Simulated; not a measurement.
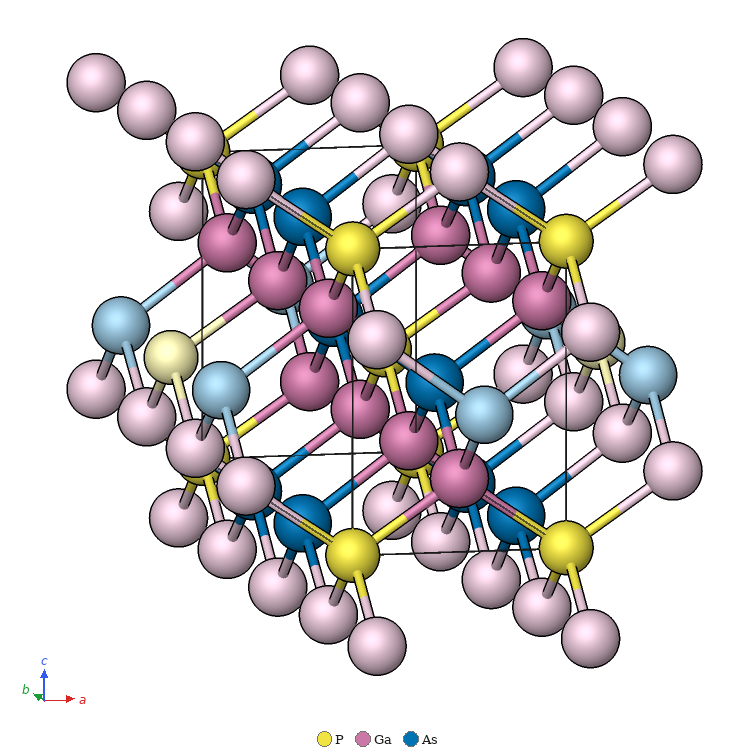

Shown here is a ball-and-stick view of the crystal, taken slightly off an axis. The frame is the conventional unit cell; atoms at its boundary are shown with their periodic copies. Every bond is drawn to its end, so some atoms lie outside the box, in fainter colours.

Ga3As2P, space group Imm2 (No. 44), a = 3.955 Å, b = 11.865 Å, c = 5.593 Å, α = 90.00°, β = 90.00°, γ = 90.00°. The structure was taken from a structure type filled with these elements by a generator (whether the compound takes this form wasn't checked). Earlier steps of the study, as a rule a relaxation of our own, may have changed the cell and positions, so they can lie some per cent off the listed ones. It went into a calculation with the program.

This one geometry was computed with an electronic-structure code (DFT, plane waves, PAW) at five levels of theory: PBE with spin-orbit coupling, PBE0, r2SCAN, PBE and HSE06. It was relaxed beforehand with r2SCAN.

Which level gives the highest pressure at this volume, and what does that say about its equilibrium volume?

Highest: PBE with spin-orbit coupling (2.7 GPa) and PBE (2.7 GPa), which points to the largest equilibrium volume. Lowest, with the smallest volume: PBE0 (0.4 GPa) and r2SCAN (0.0 GPa). Levels within 0.5 GPa of each other can't be told apart.

How does the band gap change with the level of theory?

PBE with spin-orbit coupling: a gap of 0.80 eV, direct; PBE: a gap of 0.87 eV, direct; r2SCAN: a gap of 1.38 eV, direct; HSE06: a gap of 1.80 eV, direct; PBE0: a gap of 2.42 eV, direct.

Collect the results in a table.

| level | cutoff (eV) | k-mesh of the run's cell | gap (eV) | pressure (GPa) |
| --- | --- | --- | --- | --- |
| PBE with spin-orbit coupling | 420 | 8×8×8 | 0.80 | 2.7 |
| PBE0 | 420 | 4×4×4 | 2.42 | 0.4 |
| r2SCAN | 500 | 8×8×8 | 1.38 | 0.0 |
| PBE | 420 | 8×8×8 | 0.87 | 2.7 |
| HSE06 | 420 | 4×4×4 | 1.80 | 0.7 |

Gaps are taken on the k-mesh, the band path or extra points of each run.

Run times: 5 timed runs behind this (inputs of 6 atoms) needed 24 s to 2.9 min of wall time each (median 2.3 min), on 4 threads of Arm Neoverse V1. Of these: PBE band structure, 24 s; r2SCAN single point, 32 s; HSE06 single point, 2.9 min; PBE0 single point, 2.9 min. Launch command: `dft run input.yaml --threads 4 --pin off --max-ram 6451MiB --backend cpu --events-out ev --progress --plain --runs-dir out`. This isn't a like-for-like benchmark. The hosts were shared, so the times are rough. The program was a development build.
